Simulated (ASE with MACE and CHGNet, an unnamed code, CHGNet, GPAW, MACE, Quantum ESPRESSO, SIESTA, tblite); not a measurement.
# Running AlP(100) slab, H on both faces (108 atoms) with machine-learned potentials

Aim: run AlP(100) slab, H on both faces (108 atoms) in machine-learned potentials and see how near its forces come to a plane-wave reference.

Main program and level: ASE with MACE and CHGNet; the method is named at each step.

## (1) Set-up

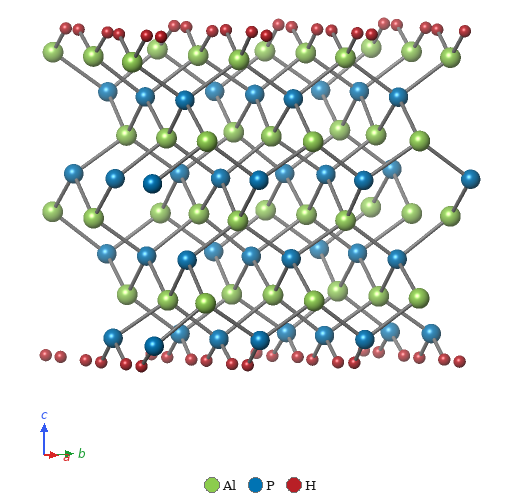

The cell as given, from the side, with the c axis up (aluminium green, phosphorus blue, hydrogen red). Bonds to atoms that aren't drawn are left out. Some periodic images of atoms are drawn too.

The cell holds 108 atoms: 36 Al, 36 P and 36 H. Cell: a = 11.589 Å, b = 11.589 Å, c = 21.292 Å, α = 90.0°, β = 90.0°, γ = 90.0°. It derives from AlP (zinc-blende). Zinc-blende AlP (a = 5.463 Å), (100) slab of 8 atomic planes, 3 x 3 surface cells, H on the broken bonds of both faces, 10 Å of vacuum; displaced by a Gaussian of 0.02 Å. Then every atom was moved at random, 0.03 Å r.m.s. a Cartesian component (hydrogen 0.6 of that). Regions: slab, 72 atoms (36 Al and 36 P); hydrogen, 36 atoms (36 H). Vacuum lies along c.

The yardstick, on the same geometry:

| Item | Value |
| --- | --- |
| method | Kohn-Sham DFT, PBE, SSSP efficiency 1.3.0 pseudopotentials, plane waves (Quantum ESPRESSO 7.5); sssp-pbe-1.3.0-efficiency, cutoffs 45/360 Ry, Γ point |
| r.m.s. force component | 0.6466 eV/Å |
| longest force | 3.713 eV/Å |
| time | 7.6 min on 4 MPI ranks of Arm Neoverse V2, shared host |
| CPU time | 30 min |

## (2) MACE MP-0b3 medium potential

Method: machine-learned interatomic potential MACE MP-0b3 medium, trained on PBE(+U) plane-wave data.

File run.py:

```python
import numpy as np
from ase.io import read
import mlip  # loads the published weights by name

atoms = read("structure.xyz")
atoms.calc = mlip.calc("mace-mp-0b3-medium")
energy = atoms.get_potential_energy()
forces = atoms.get_forces()
print(f"energy {energy:.6f} eV")
print("forces (eV/A)")
for i, (a, f) in enumerate(zip(atoms, forces)):
    print(f"{i:4d} {a.symbol:2s} {f[0]:10.5f} {f[1]:10.5f} {f[2]:10.5f}")
```

File structure.xyz:

```xyz
108
Lattice="11.58877 0.00000 0.00000 0.00000 11.58877 0.00000 0.00000 0.00000 21.29230" Properties=species:S:1:pos:R:3 pbc="T T T"
Al 3.07705 1.97218 7.18189
P 3.13523 3.87725 5.82302
Al 1.15273 3.90994 9.86813
P 1.21983 1.92953 8.50968
Al 3.08273 1.94541 12.61292
P 3.06372 3.89105 11.29471
Al 1.12191 3.81131 15.45757
P 1.18588 1.97994 14.03205
Al 3.09861 5.77700 7.14101
P 3.09096 7.76876 5.81024
Al 1.17777 7.73226 9.91157
P 1.17359 5.84225 8.52927
Al 3.07241 5.85465 12.66934
P 3.09200 7.70560 11.23637
Al 1.15737 7.71430 15.33897
P 1.21624 5.86114 13.99479
Al 3.08377 9.63792 7.19446
P 3.10081 11.54508 5.78043
Al 1.15030 11.57405 9.96480
P 1.16305 9.69088 8.55631
Al 3.13975 9.69760 12.68702
P 3.12086 0.00997 11.33410
Al 1.18275 11.57567 15.40902
P 1.15691 9.74268 13.97478
Al 6.97273 1.98620 7.12802
P 7.00912 3.83252 5.77618
Al 5.01678 3.85373 9.97757
P 5.00334 1.95456 8.56760
Al 6.94353 1.94691 12.65827
P 6.92649 3.92164 11.25958
Al 4.99198 3.83449 15.38007
P 4.97842 1.91342 13.99628
Al 6.93159 5.82996 7.25429
P 6.92255 7.71024 5.84963
Al 5.04169 7.76494 9.90198
P 4.95826 5.78430 8.50713
Al 6.93066 5.77016 12.66807
P 6.96056 7.74802 11.34326
Al 5.06649 7.73017 15.41541
P 5.07380 5.86658 14.03184
Al 6.88570 9.70003 7.15741
P 6.97146 11.58019 5.86347
Al 5.06035 0.00232 9.88921
P 5.02188 9.62946 8.55972
Al 6.98606 9.56328 12.66253
P 6.99707 0.05586 11.30408
Al 5.03996 0.00058 15.40519
P 4.96799 9.71637 14.07229
Al 10.89414 1.88086 7.16912
P 10.88869 3.86625 5.87540
Al 8.85115 3.82777 9.88027
P 8.95453 1.93857 8.57271
Al 10.82345 1.96233 12.68233
P 10.88186 3.83055 11.33964
Al 8.86506 3.86346 15.37155
P 8.86668 1.89279 14.02311
[... 48 atom lines left out ...]
H 9.70594 11.58158 5.00688
H 0.42832 0.00684 5.05032
H 10.13218 0.02410 16.29138
H 7.55901 11.57475 16.25135
```

Started as:

```sh
$ OMP_NUM_THREADS=1 python run.py > output.txt
```

Log:

```text
energy -478.495570 eV
forces (eV/A)
   0 Al    0.55259   -0.53740   -0.32256
   1 P    -1.37505   -0.17940   -0.30900
   2 Al    0.08699   -0.26776    0.16016
   3 P    -0.43533   -0.08770    0.44484
   4 Al   -0.11113    0.16661    0.01713
   5 P     0.02657    0.16244   -0.04061
   6 Al    1.10213    0.71493   -1.13973
   7 P    -0.13943   -0.59314    0.15594
   8 Al   -0.27231    0.46073    0.04475
   9 P    -0.92993   -0.49370    0.64692
  10 Al   -0.35808    0.15368    0.13030
  11 P     0.19174   -0.19237   -0.30577
  12 Al    0.69750   -0.28888   -0.36984
  13 P     0.21240    0.68133    0.47426
  14 Al    0.15762    0.79166    0.24459
  15 P    -0.91887   -0.95456    0.44497
  16 Al    0.07771    0.28222    0.12211
  17 P    -0.15219    0.46646    1.50174
  18 Al    0.37008    0.34315   -0.11121
  19 P     0.15220   -0.13580   -0.14621
  20 Al   -0.40519   -0.47610   -0.65003
  21 P    -0.02126   -0.08032   -0.78411
  22 Al   -0.49218    0.52338   -0.37787
  23 P     0.16766   -0.79825    0.47596
[...]
100 H     0.21784    0.00006   -0.35361
 101 H     0.56104    0.00842   -1.04838
 102 H    -0.47668    0.01461    0.22832
 103 H     0.76687    0.02468    0.44263
 104 H    -1.83311   -0.09696   -1.98054
 105 H    -0.22937   -0.02466   -0.67951
 106 H     0.79742   -0.02472    0.40420
 107 H    -0.37651   -0.01370    0.10424
```

Banners, paths, timers and routine set-up lines are dropped from the logs unmarked, and long logs keep their key lines alone; longer cuts are marked.

Against the reference:

| Property | Result |
| --- | --- |
| r.m.s. force component | 0.5791 eV/Å |
| r.m.s. difference of force components | 253.4 meV/Å |
| longest difference of force vectors | 713.9 meV/Å |
| force difference over r.m.s. force | 39.19 % |
| slope of forces against the reference's | 0.8244 |
| correlation of force components | 0.9203 |

Length of the force difference by element (eV/Å):

```csv
element,atoms,mean,most
Al,36,0.42,0.61
H,36,0.44,0.71
P,36,0.42,0.57
```

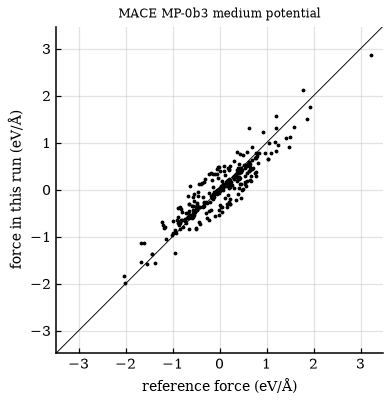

Force components against those of the reference; the line marks equality.

The surroundings of P66, which bears the longest force, nearest first, numbered as they follow in the input and with coordinates relative to it.

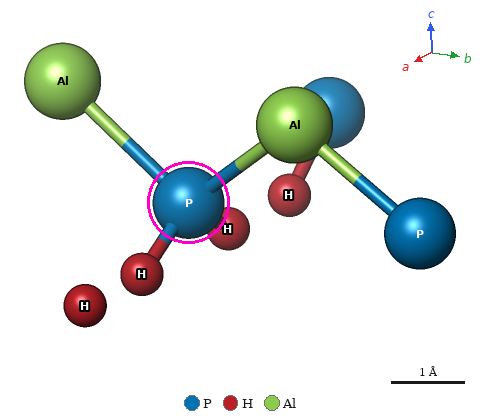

The atoms of the table, within 3.8 Å (arrows a, b, c point along x, y, z); some may hide others; the central atom is ringed.

```csv
atom,x,y,z,distance (Å),bonds,Fx,Fy,Fz (eV/Å)
P66,0.00,0.00,0.00,0.00,4,2.11,-0.56,2.88
H105,-1.09,-0.05,-0.72,1.31,1,-1.83,-0.10,-1.98
H106,1.22,-0.04,-0.68,1.39,1,-0.23,-0.02,-0.68
Al49,0.09,1.84,1.44,2.34,4,-0.37,0.27,0.19
Al65,0.05,-1.96,1.50,2.47,4,-0.05,0.21,-0.74
H93,-2.66,-0.02,-0.71,2.76,1,-0.82,-0.05,-0.01
H81,2.70,-0.06,-0.68,2.78,1,0.36,0.00,-0.57
P50,0.09,3.82,0.15,3.83,4,-1.54,0.07,0.12
P42,-3.83,-0.05,0.13,3.83,4,-0.49,0.48,-0.70
```

Atoms are counted from 1 here, from 0 in the log.

Forces lie 39 % from the reference's.

## (3) CHGNet 0.3.0 potential

Method: machine-learned interatomic potential CHGNet 0.3.0, trained on PBE(+U) plane-wave data.

run.py: that of step 2 with these lines changed.

```diff
@@ -5,3 +5,3 @@
 atoms = read("structure.xyz")
-atoms.calc = mlip.calc("mace-mp-0b3-medium")
+atoms.calc = mlip.calc("chgnet-0.3.0")
 energy = atoms.get_potential_energy()
```

structure.xyz is that of step 2.

Log:

```text
CHGNet v0.3.0 initialized with 412,525 parameters
CHGNet will run on cpu
energy -479.065063 eV
forces (eV/A)
   0 Al    0.33958   -0.26654   -0.48263
   1 P    -0.90310   -0.05925   -0.17118
   2 Al    0.00893   -0.11019    0.13968
   3 P    -0.24024   -0.05121    0.44981
   4 Al   -0.09861    0.13280   -0.03055
   5 P    -0.03615    0.12226   -0.07289
   6 Al    1.47602    0.61597   -1.21462
   7 P    -0.11809   -0.45068    0.03204
   8 Al   -0.15503    0.26760   -0.33997
   9 P    -0.58392   -0.20922    0.54537
  10 Al   -0.15848    0.10102    0.12330
  11 P     0.09074   -0.13037    0.03881
  12 Al    0.47266   -0.16519   -0.16197
  13 P     0.10818    0.41516    0.21063
  14 Al    0.06282    0.51451    0.44792
  15 P    -0.58136   -0.71319    0.32394
  16 Al    0.03593    0.19922   -0.28459
  17 P    -0.05411    0.04921    1.15643
  18 Al    0.23073    0.12719   -0.00365
  19 P     0.10650   -0.02290    0.11827
  20 Al   -0.16782   -0.36178   -0.39222
  21 P    -0.00697   -0.05368   -0.50327
  22 Al   -0.36082    0.37459   -0.17193
  23 P     0.06249   -0.45212    0.32493
[...]
100 H     0.16463    0.00684   -0.22110
 101 H     0.33803    0.02009   -0.63823
 102 H     1.14461    0.01978    0.08228
 103 H    -0.93427   -0.04641    0.25293
 104 H    -0.99091   -0.06183   -1.40014
 105 H    -0.17739   -0.03188   -0.65381
 106 H    -0.77357    0.00124    0.27643
 107 H     1.24701   -0.04072   -0.07336
```

Against the reference:

- r.m.s. force component: 0.4713 eV/Å
- r.m.s. difference of force components: 457.6 meV/Å
- longest difference of force vectors: 1498 meV/Å
- force difference over r.m.s. force: 70.77 %
- slope of forces against the reference's: 0.5153
- correlation of force components: 0.7069

Against the first run (39 %), the force difference from the reference is 71 %.

## (4) All runs compared

Differences are against the plane-wave reference, forces as r.m.s. over components; share is that over the reference's r.m.s. force, slope the least-squares factor from reference forces to these. Total energies of different programs have different zeros and aren't compared.

| run | Δ force, r.m.s. (meV/Å) | share (%) | slope | cores | CPU time | memory (GiB) |
| --- | --- | --- | --- | --- | --- | --- |
| reference | - | - | - | 4 | 30 min | 6.7 |
| MACE MP-0b3 medium potential | 253 | 39.2 | 0.824 | 1 | - | - |
| CHGNet 0.3.0 potential | 458 | 70.8 | 0.515 | 1 | - | - |

CPU time is summed over cores on a shared host, where runs went side by side, so it is rough. Memory under MPI is the largest rank's times the ranks.

## (5) What came out

```json
{"nearest in forces": "MACE MP-0b3 medium potential, 39 %"}
```

What this shows: Machine-learned potentials differ by 39 % (MACE MP-0b3 medium potential) to 71 % (CHGNet 0.3.0 potential); they were trained on other programs' data. Among those trained on PBE data the slope goes as low as 0.52, with a correlation of 0.71, so directions differ as well as sizes. Machine-learned potentials mimic data converged in k, so the reference's own k-point error enters their differences. Caps of real hydrogen don't mimic the fractional bonds of a polar compound, so surface states and strained caps may belong to the model. The electronic-structure runs sample only Γ, in a cell whose shortest periodic width is 12 Å, which is coarse for a cell with partly filled levels.

[Also dropped from logs without a mark: logging warnings of Python, and SIESTA's first energy breakdown and zero terms.]

[Logs are printed without paths, hosts, clocks, repeated set-up lines and the standing remarks that a program may print on its own settings, such as how far it seeks lower states.]

[Hosts, paths, dates, database ids (printed as entryN), source tags and the programs' standing remarks are cut or masked in the printed files.]
